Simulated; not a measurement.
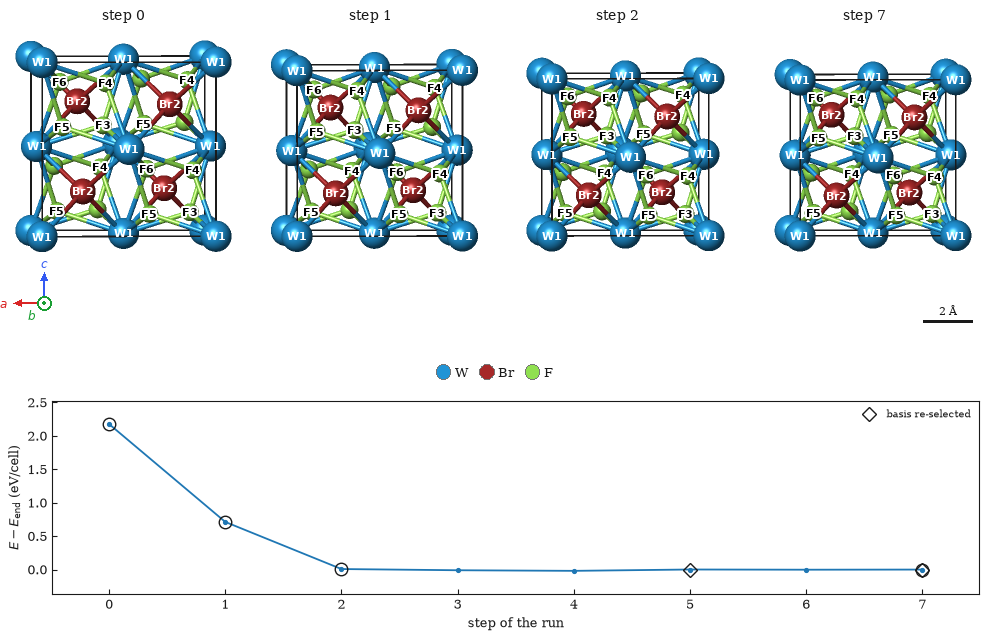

Frames of a relaxation of crystalline WBrF4 (a generated structure, set up in F-43m) (coarse preliminary run), marked on the history of the run. The picture is a ball-and-stick view of the conventional cell (4 times the calculation's cell), seen from a free direction. Lengths and directions refer to the drawn axes.

Theory: DFT PBE, scalar-relativistic, plane waves, PAW. Set-up: plane-wave cutoff 420 eV; k-point mesh 4 × 4 × 4; occupations gaussian; smearing width 0.1 eV; collinear spin; cell and atoms relaxed; force threshold 0.04 eV/Å; at most 70 steps.

### Describe the path.

After 5 accepted moves (7 points after the start) the energy has fallen by 2.177 eV per cell of the calculation. The largest force component goes from 0.22 to under 0.0001 eV/Å. The pressure goes from −16.86 to 0.02 GPa. The SCF was repeated twice at an unchanged geometry on a basis and grid sized afresh for the cell, which shifted the energy by 20.1 meV per cell of the calculation at most. The largest moves relative to the cell, 0.013 Å, are those of F3, F4, F5 and F6. F6 goes along [−1 1 −1]. Br and W stay in place. Cell: a = b = c 7.167 → 6.416 Å (−10.5 %). Volume −28.3 %. Among the contacts that change: W1–Br2 3.103 → 2.778 Å, W1–F3 2.971 → 2.658 Å. The space group stays F-43m (No. 216). The run may lie on a higher electronic state than the lowest, so the end point isn't shown to be the ground-state structure. The run took 2 min on 1 thread of AMD EPYC (Zen 3), with other jobs on the host, peak memory 0.45 GiB. From step 0 to 1: F atoms move most (0.03 Å), volume −13.9 %, energy −1.464 eV per cell of the calculation. From step 1 to 2: F atoms move most (0.03 Å), volume −14.6 %, energy −0.705 eV per cell of the calculation. From step 2 to 7: F atoms move most (0.02 Å), volume −2.4 %, energy −7.9 meV per cell of the calculation.

```
step  E − E(0), meV/atom  largest force component, eV/Å  pressure, GPa  volume, Å³/atom                      note
   0                0.00                         0.2171         -16.86           15.338                          
   1             -244.00                         0.0716         -13.64           13.202                          
   2             -361.49                         0.2263          -2.25           11.275                          
   3             -364.50                         0.2003           1.82           10.931                          
   4             -365.99                         0.0076          -0.06           11.076                          
   5             -362.64                         0.0073          -0.85           11.076  same geometry, new basis
   6             -363.14                         0.0000           0.07           11.004                          
   7             -362.81                         0.0000           0.02           11.004  same geometry, new basis
```
